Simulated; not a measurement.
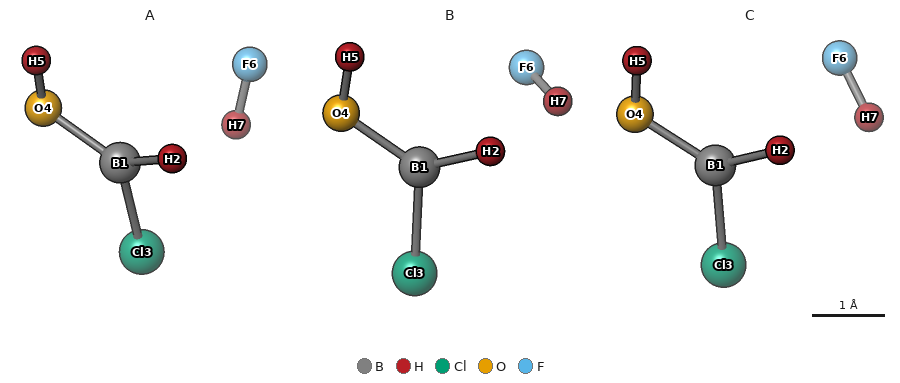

3 geometries from one relaxation of BH$_{3}$OClF, in shuffled order. The picture is a ball-and-stick view, seen at a tilt.

The run was meant to prepare an end point of a later path (reaction) calculation, from a guessed geometry; whether the relaxed structure still is that end point isn't judged here.

The calculation used RKS PBE0/def2-SVP. Settings: no spin polarisation; force threshold 0.03 eV/Å; at most 50 steps.

**Put them in the order of the run, from the start to the converged end.**

B, C, A. They are steps 0, 11, 23, at +14.5 kJ/mol, +8.61 kJ/mol relative to the last. The atom that moves furthest after the best rigid fit is H7 (0.94 Å). Largest moves by element: H 0.94 Å, Cl 0.50 Å, F 0.37 Å, B 0.21 Å, O 0.10 Å. Among the contacts that change: B1–Cl3 1.757 → 1.781 Å, B1–O4 1.339 → 1.334 Å, F6–H7 0.924 → 0.928 Å. Among the angles between lasting bonds that change: Cl3–B1–O4 118.8° → 116.8°. Over 18 accepted moves (23 points after the start) the energy falls by 14.5 kJ/mol. The largest force component goes from 0.34 to 0.017 eV/Å. The line search rejected the trial steps at points 2, 4, 9, 13, 22 of the run, counted from 0. Cost: 29 s on 2 threads of Arm Neoverse V2, on a shared host, peak memory 0.16 GiB.
